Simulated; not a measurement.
# GeBr3, relaxed, part 2 of 2

Wanted: the geometry at rest of GeBr3 (a borrowed structure type, volume estimated), relaxing cell and atoms at 20 GPa, and its electronic structure there.

DFT, PBE, no spin polarisation, plane waves, PAW. Relaxing cell and atoms at 20 GPa.

## (5) Charges

By element, from the tables in the log (a charge is positive for electrons lost): Löwdin charges also hold the electrons that the projection spills.

```csv
element,atoms,Bader charge (e),Bader volume (Å³),Löwdin charge (e)
Ge,2,+1.11,12.0,+0.25
Br,6,-0.37,23.0 to 23.2,-0.02 to -0.01
```

The Löwdin projection spills 0.6 % of the electrons and depends on the orbitals chosen; where it disagrees with Bader's partition, neither is an observable.

## (6) Maps of the fields

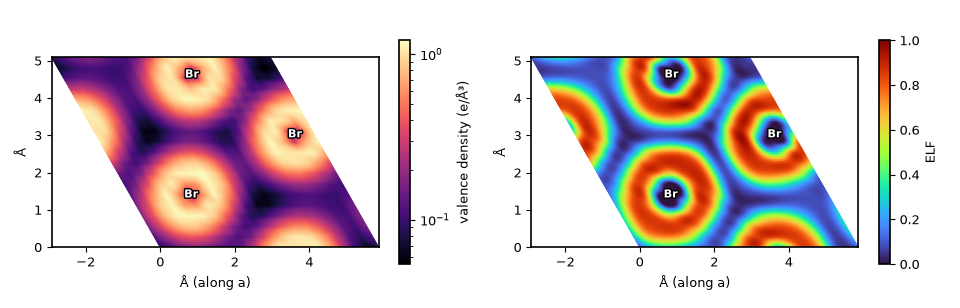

Valence density (left, log scale) and ELF (right) in the plane spanned by a and b at height 0.224 along c (axes of the input's cell); atoms within 0.2 Å are lettered. These are the smooth PAW fields, not the true ones near the nuclei.

Along short contacts, where the density is least:

```csv
contact,length (Å),minimum at (fraction),density (e/Å³),ELF
Ge1–Br3,2.500,0.45,0.458,0.49
```

## (7) Outcome

What follows sums up all 2 parts.

| quantity | value |
| --- | --- |
| moves | 7 |
| largest move | 0.30 Å (Br) |
| space group (0.01 Å), before / after | C2/m / C2/m |
| cell | a = 5.861 Å, b = 5.861 Å, c = 5.793 Å, α = 80.29°, β = 80.29°, γ = 119.73° |
| volume | 20.34 Å³/atom (-27.9 %) |
| pressure at the end | 19.99 GPa |
| character | metal |
| density of states, mean within 0.25 eV of the Fermi level | 2.5 per eV per cell |
| Bader charges | Ge +1.11, Br -0.37 e |

What this shows: The volume shrank by 27.9 %, and the largest move of an atom is 0.30 Å apart from the change of the cell. With 4 symmetry operations imposed, the end may be a saddle point towards distortions that break them. It is a metal; within 0.25 eV of the Fermi level the density of states averages 2.5 per eV per cell, mostly Br p (62 %) and Ge s (32 %). Ge loses most charge (+1.11 e on average) and Br gains most (-0.37 e).

Caveats: the k mesh is coarse for a cell without a gap.

The run behind this (8 atoms in its input) needed 95 s (wall time) on 2 threads of Arm Neoverse V2. Command: `dft run input.yaml --threads 2 --pin off --max-ram 3584MiB --backend cpu --events-out ev --progress --plain --runs-dir out`. The host was shared, and the program was a development build.
